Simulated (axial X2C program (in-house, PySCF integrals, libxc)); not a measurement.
Relativistic diatomic calculation for InFe

System: InFe, single determinant with M_S = 3/2 and |Λ| = 0.
Method: HF, spin-free X2C-1e, In dyall-cv3z, Fe dyall-cv3z (cores contracted) (axial X2C program (in-house, PySCF integrals, libxc)).

**Input file**
```
{"zs": [49, 26], "q": 0, "bas": ["dyall-cv3z", "dyall-cv3z"], "levels": ["PBE0", "HF", "LDA"], "cc": true, "r0": 2.58, "thr": -1.0, "nmax": 90, "npts": 10, "nst": 2, "ntry": 6}
```

The line is the task of a batch: nuclear charges, charge, bases, the levels to run, a first guess of the distance and further settings. This report covers HF without spin-orbit coupling. The log is that of the reference distance 2.613 Å.

Launched within a batch (the task file carries these settings):
```bash
python <driver script> task.json out
```

**Log**
```
spin-free X2C-1e  HF
basis functions 237  fitting functions 1248  grid points 5801
iter        total energy     max residual
   1      -7149.573211705     3.25e-01
   2      -7149.615651554     1.88e-02
   3      -7149.618477692     6.51e-02
   4      -7149.623539912     1.89e-02
   5      -7149.625052535     5.47e-03
   6      -7149.626917367     2.31e-02
   7      -7149.627609072     1.52e-02
   8      -7149.628454443     6.50e-03
   9      -7149.628794155     9.82e-03
  10      -7149.630144103     1.27e-02
  11      -7149.630976452     6.84e-03
  12      -7149.631381041     1.44e-03
  13      -7149.631536918     2.23e-03
  14      -7149.631600093     2.01e-03
  15      -7149.631754977     3.84e-03
  16      -7149.632108314     6.23e-03
  17      -7149.633014688     9.79e-03
  18      -7149.635129237     1.45e-02
  19      -7149.639315215     1.89e-02
  20      -7149.646010017     2.14e-02
  21      -7149.654480551     2.17e-02
  22      -7149.663018960     2.02e-02
  23      -7149.677802905     1.54e-02
  24      -7149.682711422     7.72e-03
  25      -7149.683746189     1.06e-02
  26      -7149.685026252     3.14e-03
  27      -7149.685380932     2.57e-03
  28      -7149.685488248     1.51e-03
  29      -7149.685508848     3.03e-04
  30      -7149.685511531     1.28e-04
  31      -7149.685511913     7.06e-05
  32      -7149.685511971     1.72e-05
  33      -7149.685511980     6.45e-06
  34      -7149.685511982     5.23e-06
  35      -7149.685511983     1.98e-06
converged
one-electron -10365.49923969  Coulomb 3171.51422589  exact exchange -213.70729754  xc functional 0.00000000  nuclear repulsion 258.00679935
correlated 11  virtual 313  natural virtual 90  E(MP2) -0.226725931  MP2 remainder -0.019501348
iter   CCSD correlation   residual
   1     -0.217595585   1.47e-01
   2     -0.227191741   8.36e-02
   3     -0.230956055   5.54e-02
   4     -0.234120257   3.86e-02
   5     -0.235952217   2.32e-02
   6     -0.236643610   1.52e-02
   7     -0.237037520   1.03e-02
   8     -0.237406002   7.23e-03
   9     -0.237480162   4.14e-03
  10     -0.237610963   2.29e-03
  11     -0.237610486   1.11e-03
  12     -0.237644130   5.67e-04
  13     -0.237643743   2.92e-04
  14     -0.237644562   1.69e-04
  15     -0.237643510   1.06e-04
  16     -0.237642009   6.16e-05
  17     -0.237641051   3.65e-05
  18     -0.237640647   2.23e-05
  19     -0.237640357   1.35e-05
  20     -0.237640300   8.12e-06
  21     -0.237640200   5.32e-06
  22     -0.237640151   3.18e-06
  23     -0.237640109   2.03e-06
  24     -0.237640076   1.35e-06
  25     -0.237640042   9.81e-07
  26     -0.237640015   6.30e-07
  27     -0.237639995   3.80e-07
  28     -0.237639985   2.11e-07
(T) -0.010431666021353855  T1 0.1109  D1 0.2521  max T2 0.146
```

**The points of the curve**

```
R (Å)   E (hartree)  dipole (D; origin at the first atom, positive when the second is positive)  highest filled (eV)  lowest empty (eV)
2.378  −7149.663421                                                                        1.35                −5.98              −0.11
2.456  −7149.673112                                                                        1.46                −5.84              −0.08
2.535  −7149.680292                                                                        1.58                −5.72              −0.06
2.613  −7149.685512                                                                        1.68                −5.61              −0.04
2.704  −7149.689706                                                                        1.80                −5.49              −0.02
2.796  −7149.692368                                                                        1.89                −5.39               0.01
2.913  −7149.694222                                                                        1.98                −5.29               0.03
```

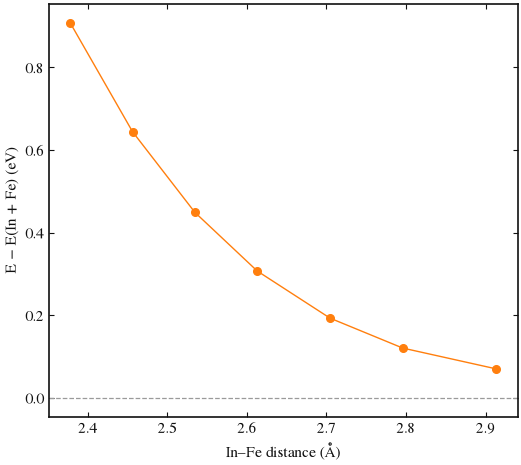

Energy at 7 bond lengths, for one set of occupations held fixed; the line joins the points. The lowest point is at 2.91 Å, the end of the range, so no minimum is bracketed. The whole curve lies above In + Fe, so the molecule isn't bound against them at this level.

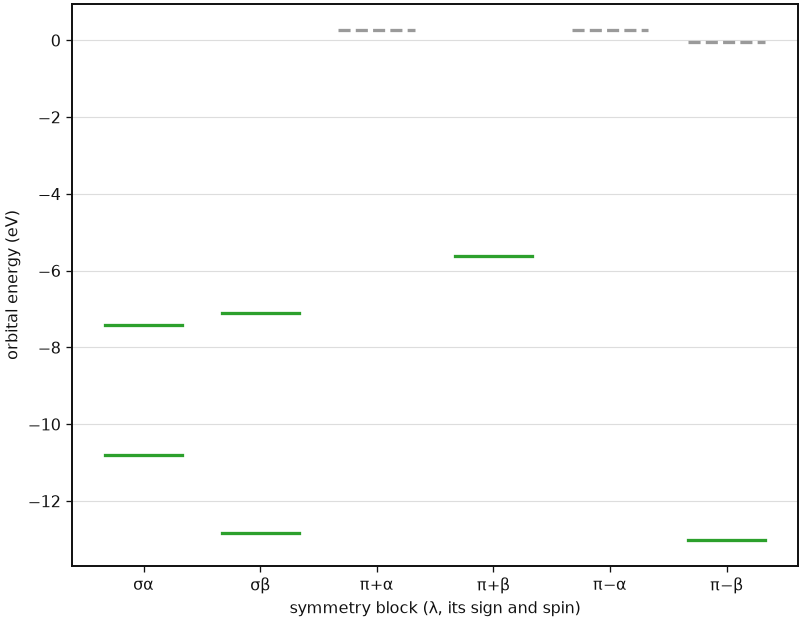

Orbital energies near the frontier at 2.61 Å, filled (solid) and empty (dashed); a label such as π−α means λ = −1 and α spin. The highest filled orbital (π+β; 72 % In p, 19 % Fe p) lies at −5.61 eV, the lowest empty one (π−β; 58 % In p, 40 % Fe p) at −0.04 eV.

**Key numbers**

```tsv
quantity	value
outcome	converged
largest ⟨S²⟩ along the curve	5.29
hardware	1 thread of Arm Neoverse V1, 24 GiB of memory available, shared host
wall time	7.2 s
peak memory	0.79 GiB
```

**Remarks**

Hartree–Fock lacks correlation, so it usually binds too weakly. ⟨S²⟩ reaches 5.29 where a pure state of this multiplicity has 3.75, so the determinant is spin-contaminated. To bear in mind: 7 of the 10 points asked for were kept.
